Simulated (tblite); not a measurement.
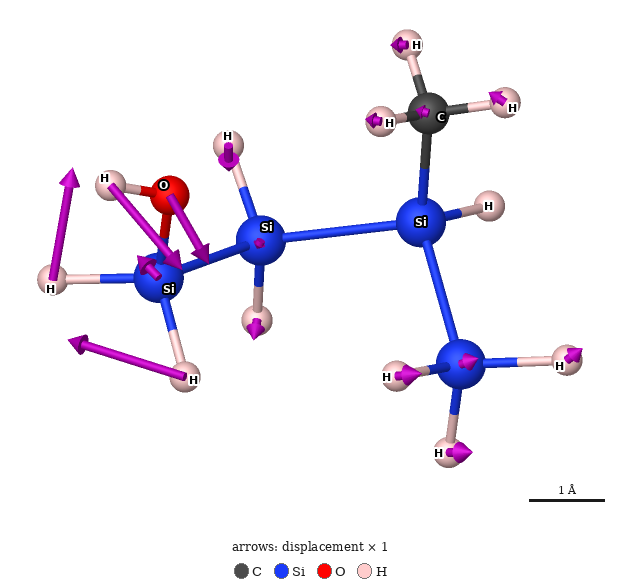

A relaxation of CH12OSi4. The starting structure is drawn; purple arrows show the displacements, at their true length. The two geometries are superimposed by the best rigid fit.

A ball-and-stick model, seen face on.

Theory: tblite, GFN2-xTB geometry optimisation, gas phase. 

> Describe the change and its energy.

The energy falls by 7.03 kcal/mol in 180 geometry steps. The atom that moves furthest after the best rigid fit is an H atom (1.82 Å). Largest moves by element: H 1.82 Å, O 1.07 Å, Si 0.46 Å, C 0.19 Å. Some distances before and after: C–Si 1.849 → 1.911 Å, Si–Si 2.279 → 2.322 Å, Si–Si 2.297 → 2.335 Å, H–Si 1.498 → 1.468 Å. Bond angles that change, for instance: Si–Si–O 111.6° → 99.1°, Si–Si–H 110.0° → 118.4°, Si–Si–Si 107.2° → 115.3°. Among other motions, groups turn about Si–Si by about 65°, O–Si by about 30°. Cost: 1.7 s on 1 thread of Arm Neoverse V1, with other jobs on the host.
